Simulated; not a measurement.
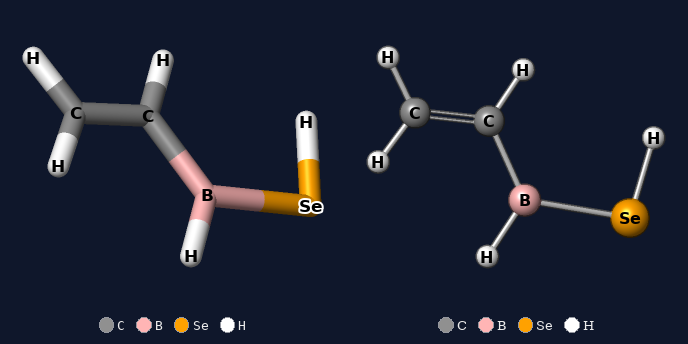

Both panels show the same species.

Question: Count the atoms of each element.

Answer: C2H5BSe, 9 atoms: 2 carbon, 5 hydrogen, 1 boron and 1 selenium.

Question: Name some functional groups or characteristic bonds that it holds.

Answer: Among them: alkene, B–H bond.

More results for the same structure follow; atom numbers are the same in all pictures, views and colours differ. The geometry was computed by an optimisation with PBE0-D4/def2-TZVP.

### Shape

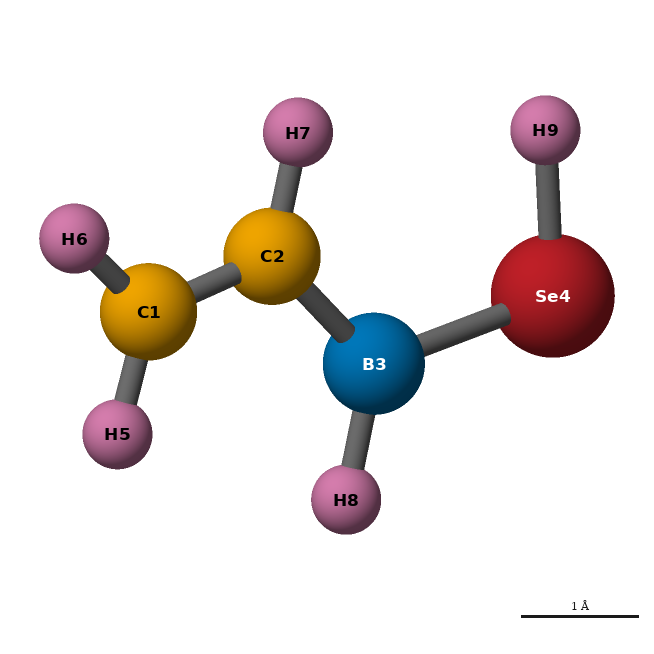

Atoms carry their numbers in the input.

What are the angles C2–C1–H5, C2–C1–H6, C1–C2–B3, C1–C2–H7, B3–C2–H7, C2–B3–Se4, C2–B3–H8, Se4–B3–H8, B3–Se4–H9?

```tsv
angle	degrees
C2–C1–H5	120.9
C2–C1–H6	122.6
C1–C2–B3	120.9
C1–C2–H7	118.0
B3–C2–H7	121.1
C2–B3–Se4	124.2
C2–B3–H8	121.5
Se4–B3–H8	114.3
B3–Se4–H9	97.2
```

### Electronic properties

Method: RKS r2SCAN-D4/def2-TZVPP.

Computed properties:

- dipole moment: 1.47 D
- HOMO energy (Kohn–Sham orbital): −6.59 eV
- LUMO energy (Kohn–Sham orbital): −2.53 eV
- HOMO–LUMO gap: 4.06 eV
- dispersion correction: −4.1 kJ/mol

### Vibrations

Harmonic vibrations computed with RKS PBE0-D4/def2-TZVP at a stationary point of the same level.

Question: How many vibrational modes are there, and where do they lie?

Answer: 21 modes: 98, 195, 326, 385, 592, 612, 801, 818, 930, 1021, 1047, 1098, 1133, 1319, 1447, 1664, 2426, 2634, 3134, 3144, 3225 cm⁻¹.

### Charges

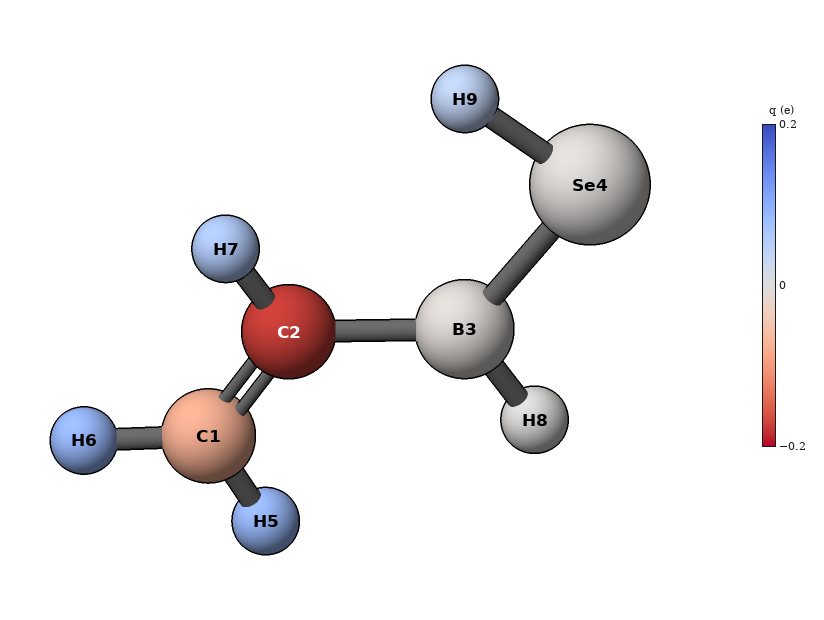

Atoms are coloured by their Mulliken charges. Level of theory: RKS r2SCAN-D4/def2-TZVPP.

Question: Which atom carries the highest charge (most positive or least negative)?

Answer: H5, H6 (0.08 e).

Question: And the lowest?

Answer: C2 (−0.17 e).

List the Mulliken charges.

```csv
atom,value (e)
C1,−0.07
C2,−0.17
B3,−0.01
Se4,0.00
H5,0.08
H6,0.08
H7,0.06
H8,0.00
H9,0.04
```

Mulliken values depend strongly on the basis set and can even reverse the polarity of a bond.

Wall time of the runs with 9 atoms in the input: r2SCAN-D4/def2-TZVPP single point, 3.9 s; PBE0-D4/def2-TZVP relaxation, 21 s; PBE0-D4/def2-TZVP vibrational analysis, 2 min. They ran on 2 threads of Intel Xeon Platinum 8488C. Launch command: `dft run in.yaml --threads 2 --pin off --events-out ev --progress --plain --max-ram 4352MiB`. This isn't a like-for-like benchmark. The hosts were shared, so the times are rough. The program was a development build.
